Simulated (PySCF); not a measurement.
**C4H6FNO: density, localisation and related maps**

```yaml
atoms:
  - { symbol: C, position_ang: [-1.9058, 0.7600, -0.4901] }
  - { symbol: O, position_ang: [-0.5571, 0.4656, -0.8129] }
  - { symbol: C, position_ang: [0.0001, -0.5493, -0.0912] }
  - { symbol: F, position_ang: [-0.5679, -1.7651, -0.4591] }
  - { symbol: C, position_ang: [1.5003, -0.6164, -0.3904] }
  - { symbol: C, position_ang: [2.1945, 0.4411, 0.2981] }
  - { symbol: N, position_ang: [2.7353, 1.2747, 0.8607] }
  - { symbol: H, position_ang: [-2.0002, 1.0168, 0.5699] }
  - { symbol: H, position_ang: [-2.1788, 1.6146, -1.1033] }
  - { symbol: H, position_ang: [-2.5579, -0.0866, -0.7203] }
  - { symbol: H, position_ang: [-0.2010, -0.4645, 0.9937] }
  - { symbol: H, position_ang: [1.8909, -1.5841, -0.0657] }
  - { symbol: H, position_ang: [1.6431, -0.5063, -1.4684] }
```

Geometry: GFN2-xTB.

Method: PySCF 2.14.0, PBE0/def2-SVPD, SCF density, gas phase.

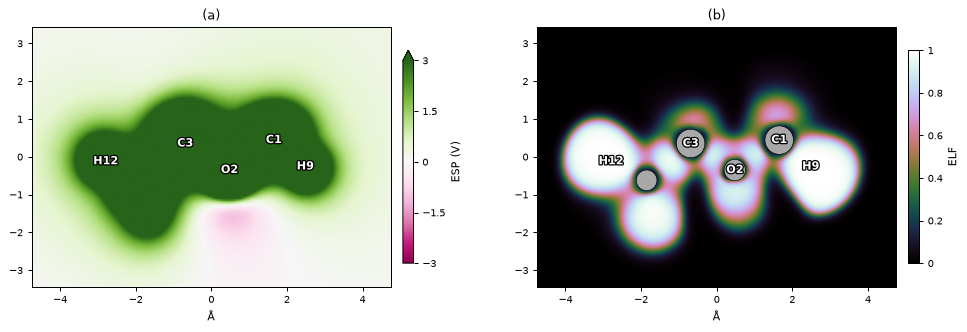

Figure 1. (a) molecular electrostatic potential; (b) electron localisation function on the plane of atoms O2, C1 and H9. Grey discs cover the atomic cores in the ELF map.

### What does the map show?

The plane passes through C, O and H nuclei.
C–O (1.36 Å): the ELF peaks at about 0.90 between the atoms: a shared but strongly polarised pair.
C–H (1.09 Å): the ELF climbs to about 1 towards the hydrogen, as it does in any bond to H: an ordinary covalent bond to hydrogen.
C–O (1.42 Å): the ELF peaks at about 0.90 between the atoms (a shared but strongly polarised pair).
The ELF also peaks beside O2, away from the bonds: lone-pair regions.
In this plane, outside the dense part of the molecule, the potential is most negative (−1.0 V) near O2.

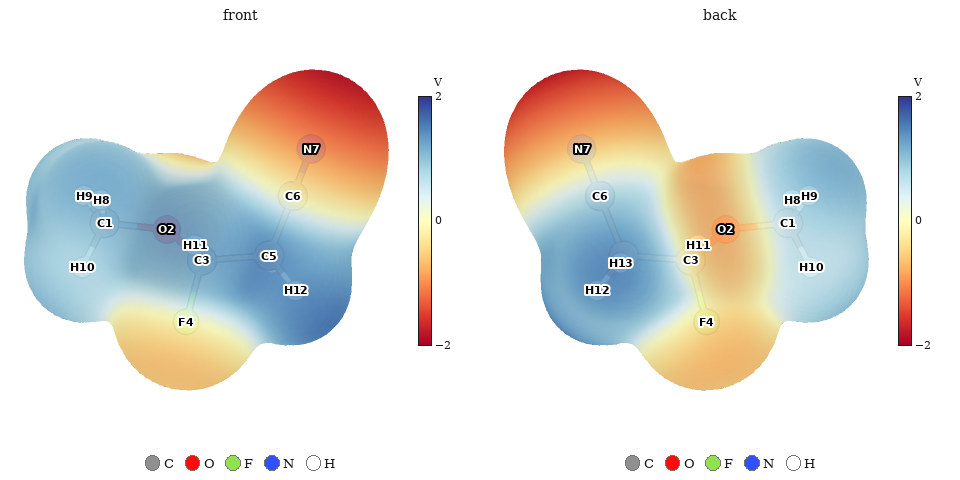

Figure 2. The electrostatic potential painted on the density surface at 0.002 e/bohr³, seen from the front and from behind; the colour scale runs from red (negative) to blue (positive).

### Where is the surface potential most negative and most positive?

The most negative region (about −1.8 V) lies over N7, the most positive (about +1.5 V) over H12. N7 is a likely acceptor of a hydrogen bond.

Run time: the TDDFT PBE0/def2-SVPD run behind this (13 atoms in its input) took 27 s of wall time on one thread of Arm Neoverse V2, with a peak memory of 0.78 GiB. The host was shared, so the time is rough.
